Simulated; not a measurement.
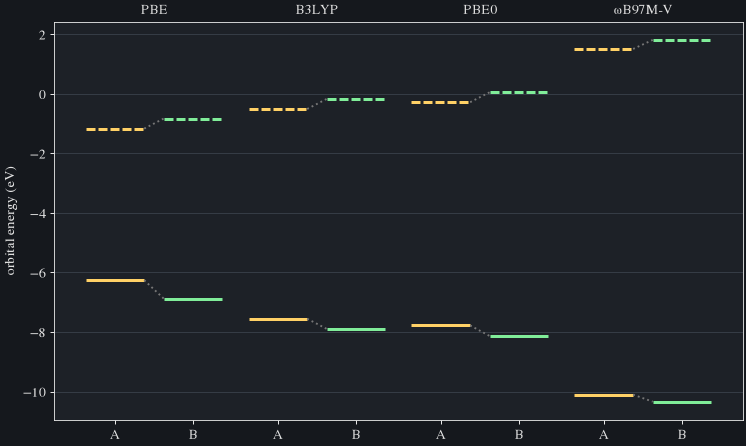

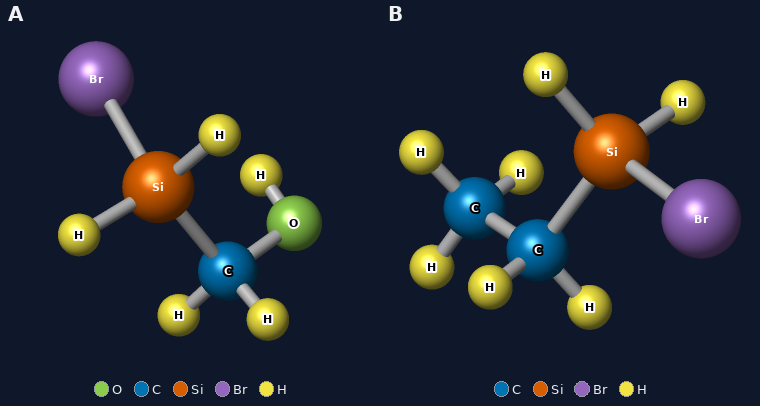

One change: A, CH₅BrOSi (SMILES OC[SiH2]Br), becomes B, C₂H₇BrSi (SMILES CC[SiH2]Br). OH on C is replaced by CH₃. HOMO (solid) and LUMO (dashed) computed in def2-TZVPP at PBE0-D4/def2-TZVP geometries, both minima by their frequencies, gas phase. Empty levels above zero depend strongly on the basis.

Question: What does the change do to HOMO and LUMO?

Answer: PBE: the HOMO falls by 0.62 eV, the LUMO rises by 0.34 eV, and the separation goes from 5.09 to 6.05 eV. B3LYP: the HOMO falls by 0.34 eV, the LUMO rises by 0.34 eV, and the separation goes from 7.05 to 7.73 eV. PBE0: the HOMO falls by 0.36 eV, the LUMO rises by 0.34 eV, and the separation goes from 7.50 to 8.19 eV. ωB97M-V: the HOMO falls by 0.24 eV, the LUMO rises by 0.30 eV, and the separation goes from 11.61 to 12.15 eV.

Question: Do the functionals agree on the effect?

Answer: They agree on the direction for both levels; the HOMO shift lies between −0.62 and −0.24 eV and the LUMO shift between 0.30 and 0.34 eV, while the separations themselves differ by up to 6.5 eV between functionals.

Caveats: one conformer of each flexible molecule.
